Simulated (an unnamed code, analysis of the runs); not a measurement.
# Scatterers in a linear Co chain, part 4 of 8

Wanted: T(E), conductance and thermopower of the chain with each of a few defects.

unnamed code; DFT PBEsol, plane waves, PAW; relaxation of a chain's period (the session's first sound run).

So far, conductance of the lead as this run defines it (G₀): step 3 (the wire at its relaxed period) 3.50.

### 5. Transmission, 15 atoms, defect F placed at the side, top site

This step: DFT PBEsol, plane waves, PAW; transmission of a junction in a chain (unnamed code).

The cell is now read as a scatterer between two semi-infinite leads, named by two sites one period apart. The scattering states in its self-consistent potential are matched to the leads' states at each energy. One point across is taken, as for a wire in vacuum.

input.yaml

```yaml
crystal:
  lattice:
    - [7.5, 0.0, 0.0]
    - [0.0, 7.5, 0.0]
    - [0.0, 0.0, 29.7240627711]
  atoms:
    - { symbol: Co, position: [0.5, 0.5, 0.0], spin: 2.02 }
    - { symbol: Co, position: [0.5, 0.5, 0.071428571], spin: 2.02 }
    - { symbol: Co, position: [0.5, 0.5, 0.142857143], spin: 2.02 }
    - { symbol: Co, position: [0.5, 0.5, 0.214285714], spin: 2.02 }
    - { symbol: Co, position: [0.5, 0.5741100191, 0.2923254561], spin: 2.0 }
    - { symbol: Co, position: [0.5, 0.433984645, 0.35560577], spin: 1.99 }
    - { symbol: Co, position: [0.5, 0.5646320247, 0.4194062145], spin: 2.04 }
    - { symbol: Co, position: [0.5, 0.539799527, 0.5], spin: 1.9 }
    - { symbol: Co, position: [0.5, 0.5646320247, 0.5805937855], spin: 2.04 }
    - { symbol: Co, position: [0.5, 0.433984645, 0.64439423], spin: 1.99 }
    - { symbol: Co, position: [0.5, 0.5741100191, 0.7076745439], spin: 2.0 }
    - { symbol: Co, position: [0.5, 0.5, 0.785714286], spin: 2.02 }
    - { symbol: Co, position: [0.5, 0.5, 0.857142857], spin: 2.02 }
    - { symbol: Co, position: [0.5, 0.5, 0.928571429], spin: 2.02 }
    - { symbol: F, position: [0.5, 0.7745718845, 0.5], spin: 0.14 }
magnetization:
  spin_polarized: true
kpoints:
  mp_grid: { grid: [1, 1, 5] }
scf:
  occupations: { method: fermi_dirac, width: 0.05 }
hamiltonian:
  xc: pbesol
output:
  transmission:
    e_range: [-2, 2]
    de: 0.035
    kmesh: [1, 1]
    reduced_basis: true
    leads: [[13, 0]]
  dos: { projected: true, e_range: [-4, 3] }
  write_potential: true
  write_density: true
  volumetric_format: npy
  elf: true
```

Started as:

```console
$ dft run input.yaml --threads 4 --pin off --max-ram 8192MiB --backend cpu --events-out ev --progress --plain --runs-dir out
```

Numbers of over 12 decimals in the logs are rounded to 6 here.

Log:

```text
[...]
Crystal: 15 atoms, lattice volume = 1671.979 Å³
Basis set: ecut = 420 eV, 32699 PW (Γ)
Bands: 164, of which v1, the nominal top of the filled ones, is band 123 counted from 1 (122 counted from 0)
Symmetry: 4 space group operations
[...]
k-points: 3 of 5
[...]
Starting moments: Σ|m| = 28.24 μB on 15 of 15 sites
[...]
SCF iter   1: F=—  HF=-72038.271351 eV  |F-HF|=—  |Δ(HF+E_count)|=         —  Δρ=3.15e-2 (↑3.15e-2 ↓1.54e-2)  dr2=2.12e1  dr2_m=5.96e0  M=32.156 μB ∫|m|=32.501 μB  β_m=0.30  ethr=3.10e-3  ⟨swp⟩=8.0  Hψ=4269  notcnv=0  defer=46
[...]
SCF iter  40: F=-72053.421588 eV  HF=-72053.421588 eV  |F-HF|=2.94e-8  |Δ(HF+E_count)|=   1.18e-8  Δρ=1.45e-6 (↑3.37e-7 ↓1.45e-6)  dr2=3.49e-8  dr2_m=6.72e-9  M=30.901 μB ∫|m|=31.818 μB  ethr=1.06e-11  ⟨swp⟩=13.8  Hψ=5472  notcnv=0
SCF 1 converged in 40 iterations: F = -72053.421588 eV  dr2 = 3.49e-8
[...]
transmission: 74 of 444 steps passed
transmission: 111 of 444 steps passed
[...]
transmission: 444 of 444 steps passed
Symmetry: 2 space group operations
[...]
SCF iter   4: F=—  HF=-72053.421461 eV  |F-HF|=—  |Δ(HF+E_count)|=   3.51e-5  Δρ=8.56e-5 (↑1.61e-5 ↓8.56e-5)  dr2=1.74e-4  dr2_m=2.18e-5  M=30.900 μB ∫|m|=31.817 μB  ethr=4.08e-7  ⟨swp⟩=1.0  Hψ=2077  notcnv=0
an SCF along what the orbitals of the run's state read of its open shells (or to have them read: on a GPU, or by another smearing), with 2 of the crystal's symmetry operations given up, reached no lower state that the run goes on to. This is no proof of a minimum
[...]
SCF iter   3: F=—  HF=-72053.425219 eV  |F-HF|=—  |Δ(HF+E_count)|=   2.68e-2  Δρ=2.47e-3 (↑3.65e-4 ↓2.47e-3)  dr2=4.41e-1  dr2_m=1.94e-2  M=30.914 μB ∫|m|=31.826 μB  ethr=7.02e-7  ⟨swp⟩=1.0  Hψ=2813  notcnv=0
[...]
at 11 of the mixer's solves, the last at iteration 28, it left a direction of its history that read negative out of its fit and stepped the other way along it
WARN: The output density's exchange-correlation potential varies sharply where the density is thin. Do not read a vacuum level from v_tot or v_xc, or from such a field of the output density. On a cell that repeats whose density bears no net charge and no dipole along the vacuum's axis use v_es (v_loc + v_h of the components); under efield.dipole_correction with no amplitude use v_es + v_field, which holds any externa [...]
SCF converged after 40 iterations
Magnetization: 30.9010 μB (137.9505 up, 107.0495 down)
Absolute magnetization: 31.8211 μB (∫|ρ↑−ρ↓|, with the PAW one-centre terms)
[...]
Per-site moments (μB) at R_I (Å): [(2.015610, 0.875798), (2.018644, 0.875798), (2.034851, 0.875798), (2.031454, 0.875798), (2.004316, 0.888786), (1.991758, 0.880519), (2.040116, 0.880519), (1.900262, 0.726327), (2.040116, 0.880519), (1.991758, 0.880519), (2.004316, 0.888786), (2.031454, 0.875798), (2.034851, 0.875798), (2.018644, 0.875798), (0.141276, 0.726327)]
Free energy (F): -72053.421588 eV
[...]
Internal energy: -72053.286919 eV  (E = F + TS)
E sigma→0 (E₀):  -72053.354253 eV
Entropy (-TS):   -0.134668 eV (-8.978 meV/atom)
Fermi energy:    -2.306606 eV
[...]
--- Band table (eV; the first three rows and the last of 6) ---
  k-point 0 ↑: bands = [... 119 lower, -3.9366, -3.9229, -3.8738, -3.8335, -3.7463, -3.7185, -3.6714, -3.6152, ... 37 higher]
  k-point 1 ↑: bands = [... 119 lower, -3.9277, -3.9142, -3.8695, -3.8479, -3.7405, -3.7321, -3.6757, -3.6549, ... 37 higher]
  k-point 2 ↑: bands = [... 119 lower, -3.9060, -3.8913, -3.8755, -3.8626, -3.7596, -3.7094, -3.7080, -3.6758, ... 37 higher]
  k-point 2 ↓: bands = [... 119 lower, -1.8552, -1.8345, -1.8170, -1.7863, -1.7745, -1.7425, -1.7410, -1.7064, ... 37 higher]
--- Transmission ---
  basis      : 497 plane waves across, 37 finite elements along
  points     : 1, standing for a mesh of 1 x 1
  unconverged: the k-mesh may be too coarse, since an axis without vacuum has one point: set a kmesh with more there, and mesh_tolerance
[...]
crystal 0  : Co1, at the sites [13, 0], period 2.1231 Å, over 14.86 Å; its Hamiltonian steps by up to 11.4 meV
[...]
filled         : 6.0 meV under the level at which it is neutral
    channels       : 1.000000e0 up, 6.000000e0 down
[...]
junction   : crystal 0 to crystal 0, 0.37 to 27.97 Å
    transmission   : 3.694070e-1 up, 8.629707e-1 down
    error estimate : 2.310781e-5 up, 1.306414e-4 down from the reduction of the transverse basis, at the most 1.020231e-2 at -1.720000 eV
    conductance    : 9.1459e13 S/m² at 300 K (9.2138e13 on every other energy)
    error estimate : 0.7 % from the energy spacing and 0.0 % from band edges of the leads and from resonances (wavevectors taken as independent; lower de), 0.0 % from the reduction of the transverse basis, 10.0 % from the steps of its leads' Hamiltonians or their offsets (lay more layers), 2.2 % from the distance to neutral
    resistance     : 8.3702e-3 Ω µm² beyond half of each lead's own
```

Wall time 14 min (4 threads of Arm Neoverse V1, shared host); peak memory 5.5 GiB.

This step gave:

- energy at zero smearing: -72053.3543 eV
- total moment: 30.90 μB
- absolute moment: 31.82 μB
- transmission at the energy nearest the Fermi level, spin up: 0.3694
- transmission at the energy nearest the Fermi level, spin down: 0.8630
- step of the lead's Hamiltonian: 11.4 meV
- conductance of the junction: 0.6640 G₀

Table of transmission by energy, zero at the Fermi level:

```csv
energy (eV),spin up,spin down
-2.0000,0.836,0.595
-1.8250,2.05,0.952
-1.7550,1.38,0.977
-1.5800,2.01,0.724
-1.5100,0.934,0.234
-1.4050,1.94,0.104
-1.3000,1.54,1.14
-1.2650,0.846,0.295
-0.9850,0.285,1.77
-0.7400,0.125,1.38
-0.6000,0.0288,2.37
-0.4950,2.5e-5,2.04
-0.2500,0.130,0.627
-0.0050,0.369,0.863
0.2400,0.642,1.43
0.4850,0.877,2.27
0.6950,0.974,2.30
0.7650,0.986,1.41
1.0100,0.997,0.960
1.2550,0.962,0.931
1.5000,0.608,0.00117
1.7450,0.0302,0.797
```

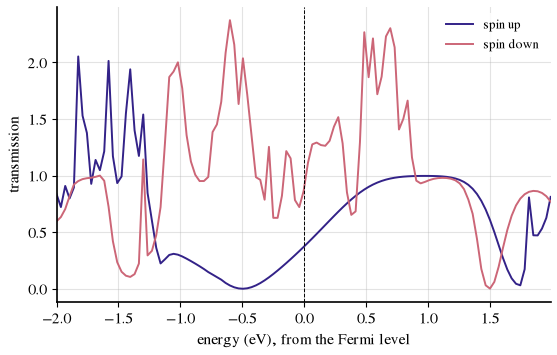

Transmission, plotted against energy.

The open channels of the lead by energy, zero at the Fermi level:

```csv
energy (eV),spin up,spin down
-2.000,5,1
-1.510,5,3
-0.985,4,4
-0.495,1,5
-0.005,1,6
0.485,1,5
1.010,1,4
1.500,1,1
```

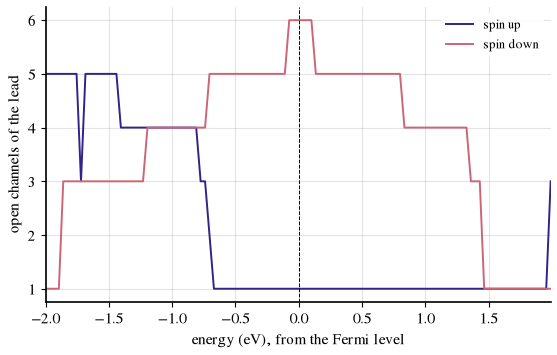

Open channels of the lead, plotted against energy.

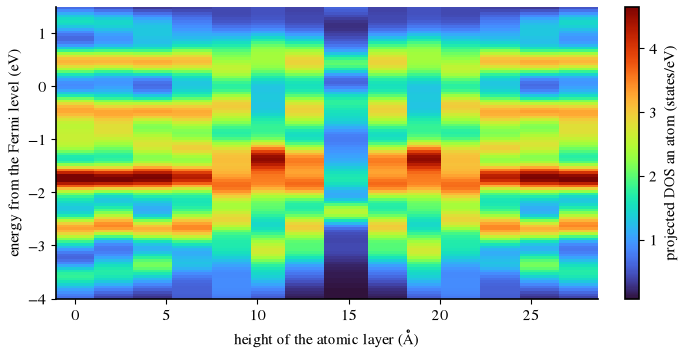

Projected DOS an atom over height of the atomic layer and energy from the Fermi level. Layers: Co Co Co Co Co Co Co CoF Co Co Co Co Co Co (hydrogen named only where alone); broadened by a Gaussian of 0.15 eV, since few k-points sample the long cell.

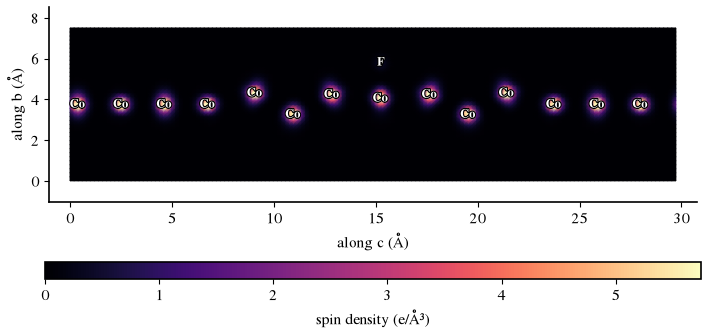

Spin density in the cb plane at fractional x = 0.500, with atoms of Co and F within 0.2 Å of it.

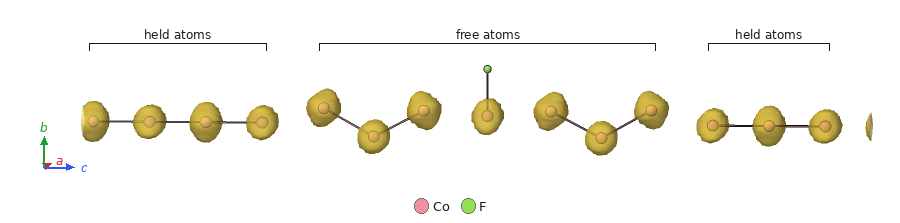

Surface of spin density = 0.41 e/Å³, which holds about 70 % of the integral of its size.

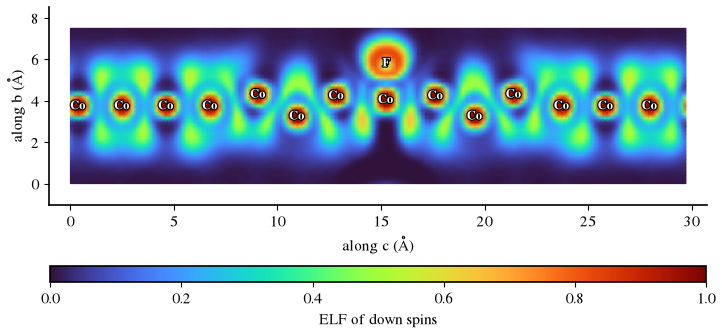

ELF of down spins in the cb plane at fractional x = 0.500, with atoms of Co and F within 0.2 Å of it. It is the smooth field of the valence electrons, not physical close to the nuclei.

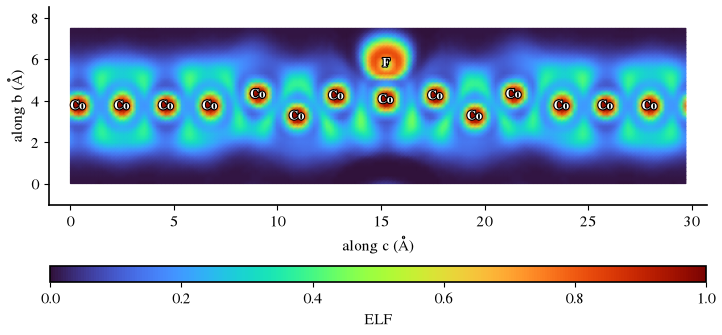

ELF in the cb plane at fractional x = 0.500, with atoms of Co and F within 0.2 Å of it. It is the smooth field of the valence electrons, not physical close to the nuclei.

By hand: the program gives 9.1459 × 10^13 S/m² over the cell's cross-section of 56.25 Å² = 5.625 × 10^-19 m², so one cell conducts 5.145 × 10^-5 S. Divided by G0 = 2e²/h = 7.748 × 10^-5 S this is 0.664 G0, a resistance of 19.4 kΩ.

The conductance is 0.664 G₀, with 1 spin-up and 6 spin-down channels open in the lead. The lead's Hamiltonian steps by 11.4 meV, which the program lets pass, though it counts in the error estimate. The largest term of the program's error estimate is 10 %.

### 6. Landauer integrals

This step: Landauer integrals over the computed T(E), interpolated linearly between its energies (analysis of the runs above).

Conductance and thermopower are moments of T(E) over the thermal window; sliding the window along E stands for a gate that leaves T(E) rigid.

This step gave:

| Property | Result |
| --- | --- |
| conductance at 300 K, interpolated from T(E) | 0.6663 G₀ |
| thermopower at 300 K | -21.97 μV/K |
| Lorenz number over L0 | 1.063 |
| spin polarisation of the transmission | -41.13 % |

T(E) held rigid; rough near sharp steps of T(E). The conductance at 300 K by shift of the leads' level:

```csv
shift of the leads' level (eV),conductance at 300 K (G₀)
-1.6,1.08
-1.4,0.850
-1.2,0.534
-1.0,1.01
-0.8,0.609
-0.6,1.06
-0.4,0.616
-0.2,0.500
0.0,0.666
0.2,0.962
0.4,0.873
0.6,1.44
0.8,1.27
1.0,0.978
1.2,0.966
1.4,0.608
1.6,0.319
```

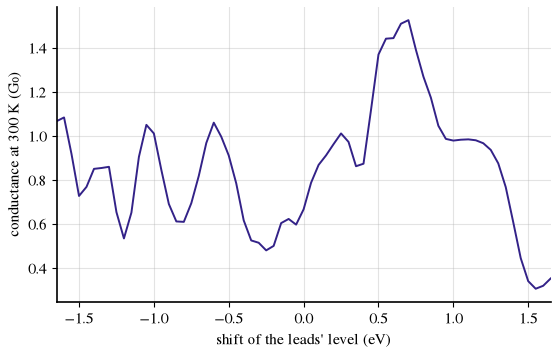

Conductance at 300 K against shift of the leads' level.

T(E) held rigid; rough near sharp steps of T(E). The thermopower at 300 K by shift of the leads' level:

```csv
shift of the leads' level (eV),thermopower at 300 K (μV/K)
-1.50,14.6
-1.25,39.5
-1.00,15.2
-0.75,-22.6
-0.50,15.2
-0.25,6.01
0.00,-22.0
0.25,-1.55
0.50,-16.5
0.75,14.7
1.00,0.298
1.25,7.13
1.50,29.6
```

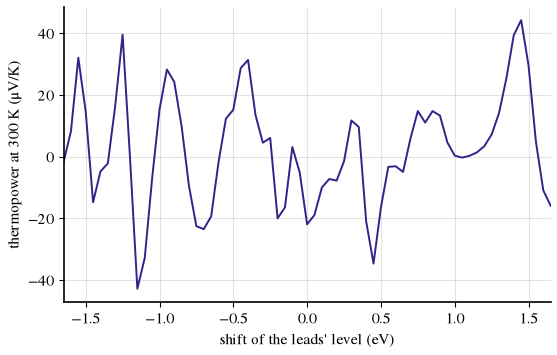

Thermopower at 300 K against shift of the leads' level.

The two levels move by half the bias each and T(E) is held rigid. Current from the zero-bias T(E) against bias:

```csv
bias (V),current from the zero-bias T(E) (μA)
0.000,0
0.100,5.23
0.200,10.8
0.300,16.7
0.400,22.4
0.500,28.1
0.600,33.9
0.700,39.5
0.800,45.0
0.900,51.5
1.000,59.6
1.100,68.8
1.200,78.4
1.300,88.1
1.400,97.5
1.500,106
1.600,114
1.700,121
1.800,128
1.900,134
2.000,142
```

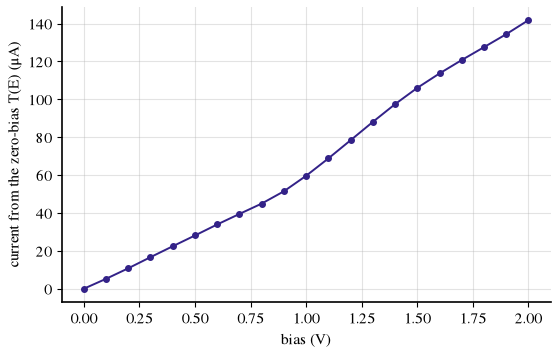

Current from the zero-bias T(E), plotted against bias.

By hand, Mott's formula: S = −(π²k²T/3e) d ln T/dE, and π²k²T/3e = 7.33 μV/K × eV at 300 K. The computed T is 1.08 at -0.075 eV and 1.72 at +0.065 eV (both spins added), so d ln T/dE ≈ 3.33 per eV and S ≈ -24.4 μV/K, against -22.0 from the integrals.

The thermopower is -22.0 μV/K. The Lorenz ratio is 1.06, where the Wiedemann-Franz law gives 1. Moving the level by up to 0.1 eV either way gives -22 to 3.1 μV/K.

(Part 4 of 8 ends here.)

[Logs are printed without paths, hosts, clocks, repeated set-up lines and the standing remarks that a program may print on its own settings, such as how far it seeks lower states.]

[Hosts, paths, dates, database ids (printed as entryN), source tags and the programs' standing remarks are cut or masked in the printed files.]
